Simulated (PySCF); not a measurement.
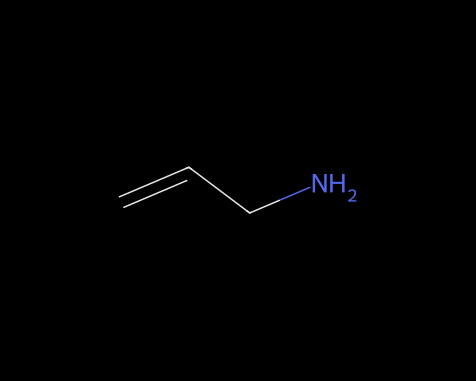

2D structure.

**Give its SMILES.**

C=CCN

**Give the formula, hydrogens included.**

C3H7N.

**An optimisation with PBE0-D3(BJ)/def2-TZVP gave a structure of which point group?**

C1. Other conformers may differ.

The parts below concern this one geometry. Atoms keep their numbers from picture to picture. The geometry was computed by an optimisation with PBE0-D3(BJ)/def2-TZVP. No frequency run is at hand to confirm it as a minimum.

Electronic properties

No frequency run is at hand to confirm it as a minimum. Properties computed with ωB97X-D/pcSseg-2 in chloroform (IEF-PCM) (PySCF 2.14.0).

**Give the LUMO energy (Kohn–Sham orbital) at this level.**

1.97 eV.

**Estimate the HOMO energy (Kohn–Sham orbital).**

−8.94 eV.

**What is the dipole moment?**

1.62 D.

NMR shielding

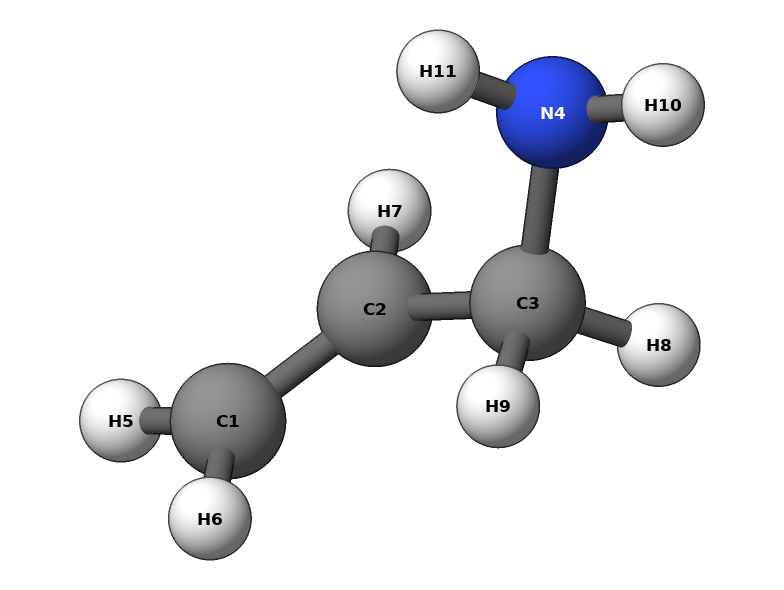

No frequency run is at hand to confirm it as a minimum. Properties computed with GIAO KT3/pcSseg-2 NMR shielding, non-relativistic, gas phase (PySCF 2.14.0). Principal shieldings σ11 ≤ σ22 ≤ σ33, span Ω = σ33 − σ11, skew κ = 3(σiso − σ22)/Ω.

Give the shielding tensors of the N atoms.

```tsv
atom	σ11	σ22	σ33	σiso	Ω	κ
N4	183.4	228.0	249.5	220.3	66.1	−0.35
```

Shieldings and span in ppm.

Quadrupole coupling

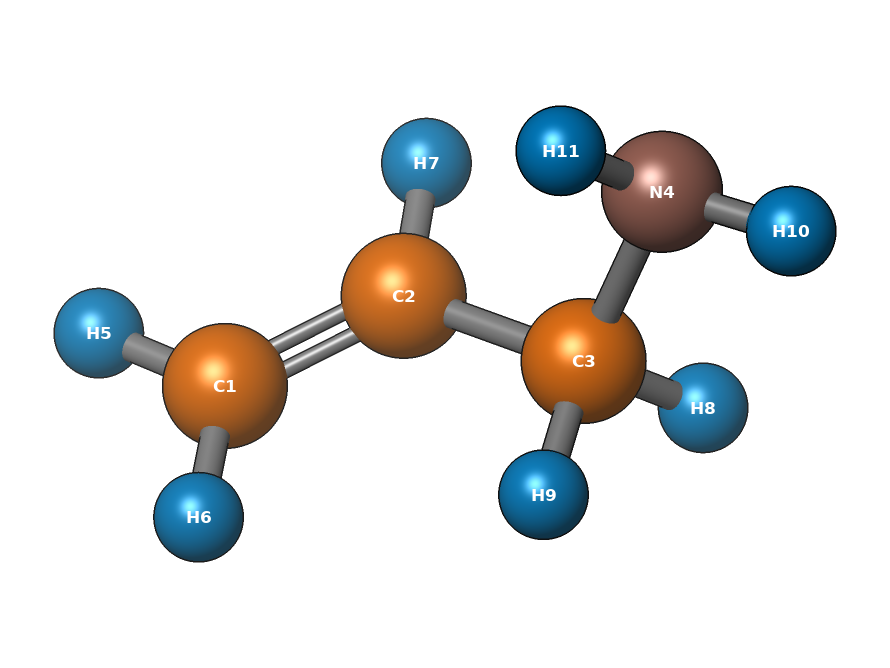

No frequency run is at hand to confirm it as a minimum. Electric field gradients from the ground-state density, PBE0/pcSseg-2 (PySCF 2.14.0), non-relativistic apart from any core potentials.

Give the largest field-gradient component, the quadrupole coupling constant and the asymmetry for 14N at N4 (Q = 20.44 mb).

```json
{"atom": "N4", "V_zz (a.u.)": "−1.073", "e²qQ/h (MHz)": "−5.15", "η": "0.17"}
```

Bond orders

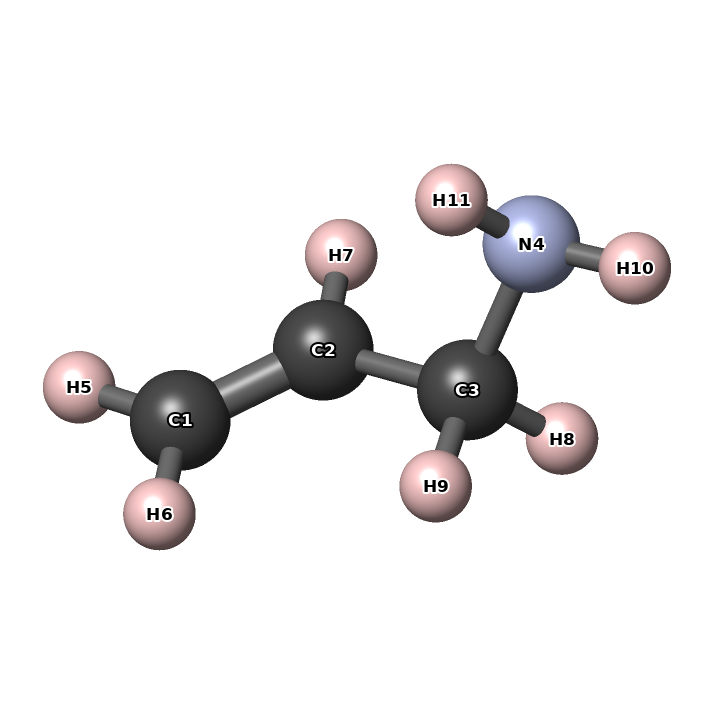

The thickness of each stick grows with its Mayer bond order. No frequency run is at hand to confirm it as a minimum. Level of theory: PBE0/pcSseg-2 (PySCF 2.14.0).

**Which bond has the highest Mayer bond order?**

C1–C2, 1.91, at a length of 1.325 Å.

List the Mayer bond orders of C1–C2, C1–H5, C1–H6, C2–C3, C2–H7, C3–N4, C3–H8, C3–H9, N4–H10, N4–H11.

```csv
bond,Mayer order,length (Å)
C1–C2,1.91,1.325
C1–H5,1.00,1.084
C1–H6,1.00,1.086
C2–C3,1.00,1.492
C2–H7,1.01,1.088
C3–N4,0.97,1.457
C3–H8,0.98,1.096
C3–H9,1.00,1.101
N4–H10,1.02,1.012
N4–H11,1.01,1.013
```

Wall time of the runs with 11 atoms in the input: PBE0/pcSseg-2 NMR shielding, 41 s; wB97X-D/pcSseg-2 NMR shielding, 42 s; KT3/pcSseg-2 NMR shielding, 43 s; PBE0-D3(BJ)/def2-TZVP geometry optimisation, 2.1 min. They ran on one thread of Arm Neoverse N1. The times give a sense of scale, and aren't a controlled comparison. The hosts were shared with other jobs.
